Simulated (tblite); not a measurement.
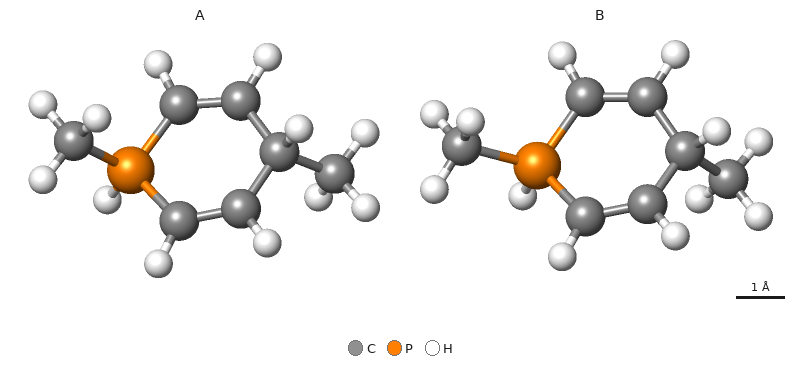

Two geometries of C$_{7}$H$_{12}$P (charge +1), drawn at one scale. One is the start of a relaxation, the other its converged end. A ball-and-stick model, seen at a tilt.

All numbers below come from GFN2-xTB geometry optimisation, gas phase in tblite. 

**Which of the two is the end point?**

Structure B is the relaxed one. The largest move after the best rigid fit is that of an H atom, 0.57 Å. By element the largest moves are H 0.57 Å, C 0.34 Å, P 0.26 Å. Some distances before and after: C–P 1.730 → 1.778 Å, C–C 1.531 → 1.492 Å, C–P 1.751 → 1.778 Å, C–C 1.520 → 1.545 Å. Among the angles between lasting bonds that change: C–P–H 117.4° → 106.3°, C–P–C 103.4° → 112.9°, C–P–C 104.1° → 112.9°. The energy falls by 31.3 kJ/mol in 78 geometry steps.

The GFN2-xTB geometry optimisation behind this (20 atoms in its input) took 0.57 s (wall time) on one thread of Arm Neoverse V1, with a peak memory of 0.18 GiB. The host was shared with other jobs.
